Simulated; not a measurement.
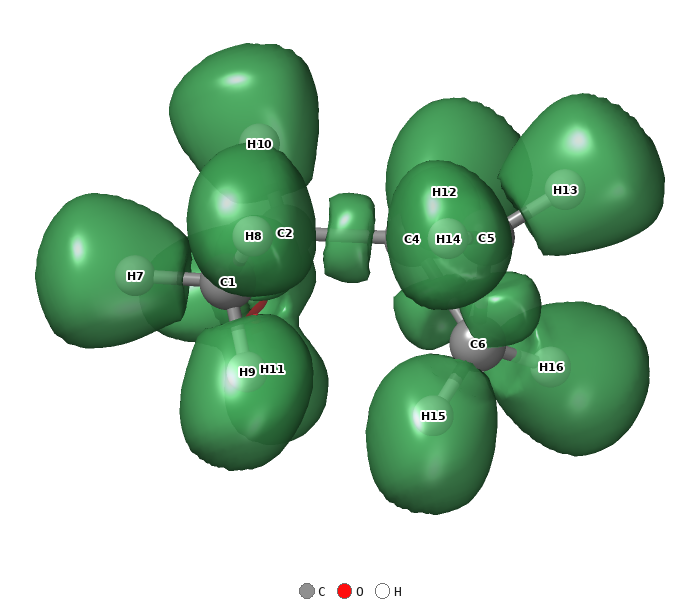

Figure 1: C₅H₁₀O (SMILES CC(O)C1CC1). Isosurface of the electron localisation function at 0.75 (green), seen from one side. Core shells and regions of very low density are left out.

Not at a stationary point (largest force 0.7 eV/Å).

Method: SCF B3LYP, Gaussian basis.

```yaml
atoms:
  - { symbol: C, position_ang: [1.5230, -0.3656, 0.6857] }
  - { symbol: C, position_ang: [0.6358, -0.8013, -0.4704] }
  - { symbol: O, position_ang: [1.2566, -0.4039, -1.6902] }
  - { symbol: C, position_ang: [-0.7684, -0.2700, -0.4766] }
  - { symbol: C, position_ang: [-1.5301, 0.0971, 0.7737] }
  - { symbol: C, position_ang: [-1.0934, 1.1751, -0.1824] }
  - { symbol: H, position_ang: [2.5290, -0.7837, 0.5668] }
  - { symbol: H, position_ang: [1.1275, -0.6999, 1.6490] }
  - { symbol: H, position_ang: [1.6442, 0.7220, 0.7159] }
  - { symbol: H, position_ang: [0.5897, -1.8959, -0.4776] }
  - { symbol: H, position_ang: [1.2187, 0.5670, -1.7230] }
  - { symbol: H, position_ang: [-1.3388, -0.7435, -1.2723] }
  - { symbol: H, position_ang: [-2.5862, -0.1494, 0.8101] }
  - { symbol: H, position_ang: [-1.0432, 0.0508, 1.7397] }
  - { symbol: H, position_ang: [-0.3086, 1.8482, 0.1400] }
  - { symbol: H, position_ang: [-1.8558, 1.6531, -0.7884] }
```

Describe the localisation domains.

At this value the surface marks out five regions between bonded C–C atoms (shared pairs), nine regions around hydrogen nuclei and one joined region spread over several atoms (H, O), in which their bonds and any lone pairs are merged. Profiles from the grid: C–O (1.43 Å): the ELF peaks at about 0.85 between the atoms, as expected for a shared but strongly polarised pair. C–C (1.50 Å): the ELF peaks at about 0.95 between the atoms (a shared electron pair).

Cost: the run behind this (16 atoms in its input) took 6.7 s (wall time) on one thread of Arm Neoverse V1. The host was shared, so the time is rough. The program was a development build.
